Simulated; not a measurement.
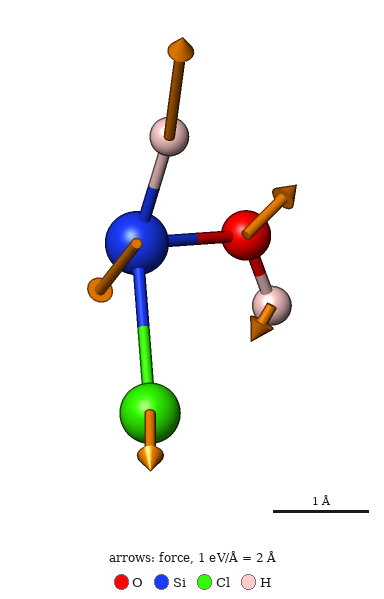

Starting geometry of SiH2OCl (multiplicity 2) with the computed forces as orange arrows. The picture is a ball-and-stick view, seen from a free direction.

The start comes from GFN2-xTB.

Computed with an electronic-structure code, UKS PBE0-D4/def2-TZVP. (force threshold 0.005 eV/Å; at most 150 steps)

> What follows when this structure is relaxed?

It isn't relaxed: the largest force vector, on an H atom, is 0.84 eV/Å. The final displacements follow the starting forces only in part (cosine between the two patterns 0.39). After 7 accepted moves (8 points after the start) the energy has fallen by 1.20 kcal/mol. The largest force component goes from 0.7 to 0.0011 eV/Å. The line search rejected the trial step at point 3 of the run, counted from 0. The largest move after the best rigid fit is that of the O atom, 0.10 Å. By element the largest moves are O 0.10 Å, H 0.10 Å, Cl 0.06 Å, Si 0.06 Å. Near-neighbour distances that change, for instance: H–Si 1.448 → 1.488 Å, Cl–Si 2.042 → 2.065 Å, O–Si 1.628 → 1.639 Å, H–O 0.954 → 0.959 Å. Bond angles that change, for instance: Si–O–H 124.2° → 118.3°, Cl–Si–H 112.6° → 108.3°, O–Si–H 102.1° → 105.3°.

A run of the PBE0-D4/def2-TZVP relaxation behind this (5 atoms in its input) needed 22 s (wall time) on 2 threads (processor not recorded). The program was a development build.
